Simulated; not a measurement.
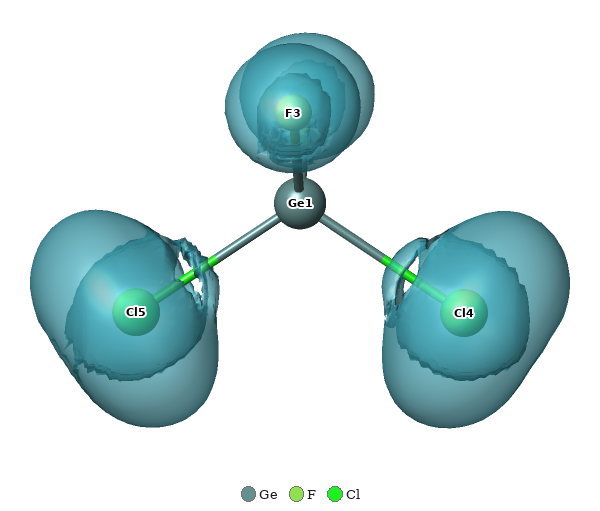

Figure 1: Cl₂F₂Ge (GeF2Cl2). Isosurface of the ELF at 0.8 (cyan), seen across its widest extent. Core shells and regions of very low density are left out.

Geometry: PBE-D4/def2-SVP; not at a stationary point (largest force 0.9 eV/Å).

These are results of an electronic-structure code, RKS PBE0-D4/def2-TZVP, not measurements.

Input

```
crystal:
  periodic: [false, false, false]
  atoms:
    - {symbol: Ge, position_ang: [0.045735, -0.000237, 0.031893]}
    - {symbol: F, position_ang: [0.108619, -0.015362, 1.762857]}
    - {symbol: F, position_ang: [1.691759, 0.007494, -0.507522]}
    - {symbol: Cl, position_ang: [-0.926149, 1.775338, -0.627932]}
    - {symbol: Cl, position_ang: [-0.919973, -1.767233, -0.659297]}
basis:
  gaussian: {orbitals: def2-TZVP, initial_orbitals: start.molden}
hamiltonian: {xc: pbe0, dispersion: d4}
scf: {omitted_lower_state_checks: [starts]}
output: {forces: true, orbitals: {seedname: orbitals}}
```

Launched as:

```sh
dft run in.yaml --threads 4 --pin off --events-out ev --progress --plain --max-ram 3916MiB
```

**What do the ELF domains correspond to?**

The surface consists of two regions wrapped around Cl (the valence shell of each) and two regions wrapped around F (the valence shell of each).

Values along some short contacts:
Ge–F (1.73 Å): the ELF peaks at about 0.80 in the valence shell of F, 0.5 Å from its nucleus, and is about 0.25 at the midpoint. Ge–Cl (2.13 Å): the ELF peaks at about 0.85 in the valence shell of Cl, 0.9 Å from its nucleus, and is about 0.70 at the midpoint.

The PBE0-D4/def2-TZVP single point behind this (5 atoms in its input) took 6 s on 4 threads of Arm Neoverse N1. The host was shared, so the time is rough. The program was a development build.
